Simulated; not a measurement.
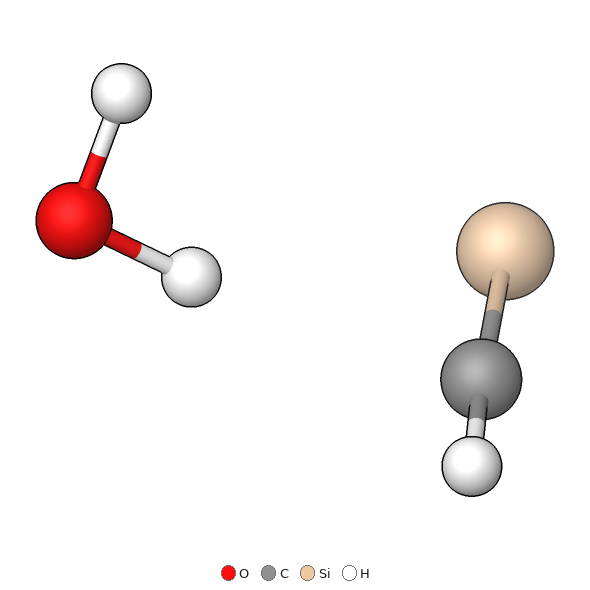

(Drawn from a calculation with the program.)

Rendered structure (ball-and-stick style). Every bond is drawn as one stick, whatever its order.

The species has charge −1 and is a spin singlet.

Question: Count the atoms of each element.

Answer: CH₃OSi⁻, 6 atoms: 1 carbon, 3 hydrogen, 1 oxygen and 1 silicon. Judged by distances it falls into 2 fragments: H2O, CHSi.

Question: Give the symmetry (Schoenflies symbol).

Answer: C1.

Time and hardware: the PBE0-D4/def2-TZVPD run behind this (6 atoms in its input) took 19 s of wall time on 2 threads of Arm Neoverse V2. The host was shared, so the time is rough. The program was a development build.
